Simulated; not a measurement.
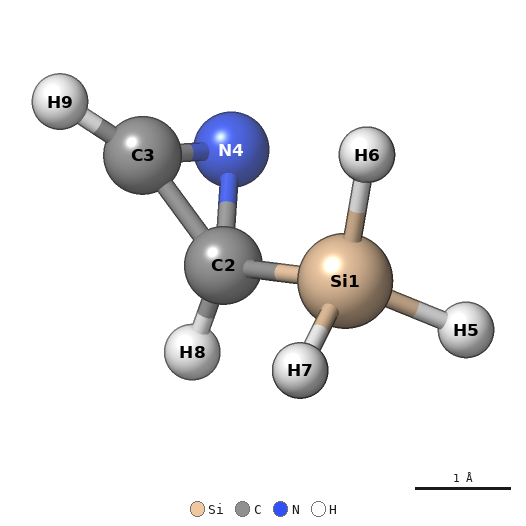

The atoms are numbered. The geometry was computed by an optimisation with PBE0-D4/def2-TZVP. No frequency run is at hand to confirm it as a minimum.

Give the bond lengths.

```json
{"bond": "Si1–C2", "length (Å)": "1.869"}
{"bond": "Si1–H5", "length (Å)": "1.487"}
{"bond": "Si1–H6", "length (Å)": "1.486"}
{"bond": "Si1–H7", "length (Å)": "1.489"}
{"bond": "C2–C3", "length (Å)": "1.453"}
{"bond": "C2–N4", "length (Å)": "1.561"}
{"bond": "C2–H8", "length (Å)": "1.091"}
{"bond": "C3–N4", "length (Å)": "1.241"}
{"bond": "C3–H9", "length (Å)": "1.083"}
```

The PBE0-D4/def2-TZVP run behind this (9 atoms in its input) took 38 s (wall time) on 2 threads of Arm Neoverse V2. The host was shared, so the time is rough. The program was a development build.
